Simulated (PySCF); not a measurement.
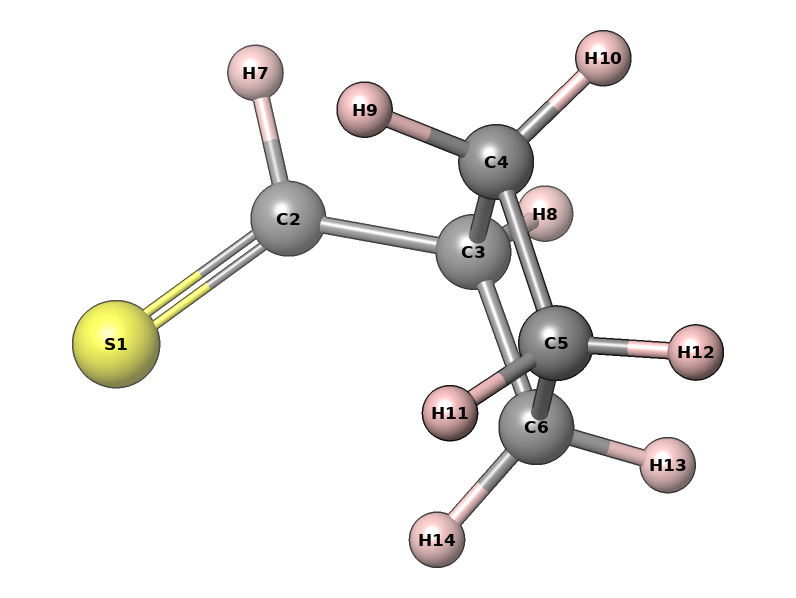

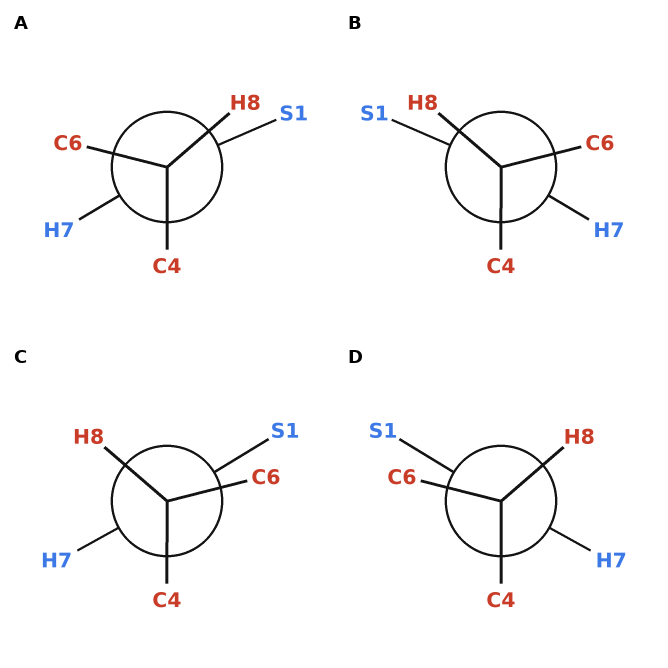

Depth is shown by fading: the farther an atom, the more it takes the colour of the background. Bonds that would overlap in a projection are set slightly apart. Geometry: a frame of a GFN2-xTB molecular-dynamics simulation, not a minimum.

> Which Newman projection shows the view along C3–C2, with C3 in front?

C. The torsion angle C4–C3–C2–S1 is −110°, anticlinal.

Cost: the PBE0/pcSseg-1 NMR shielding run behind this (14 atoms in its input) needed 33 s (wall time) on one thread (processor not recorded).
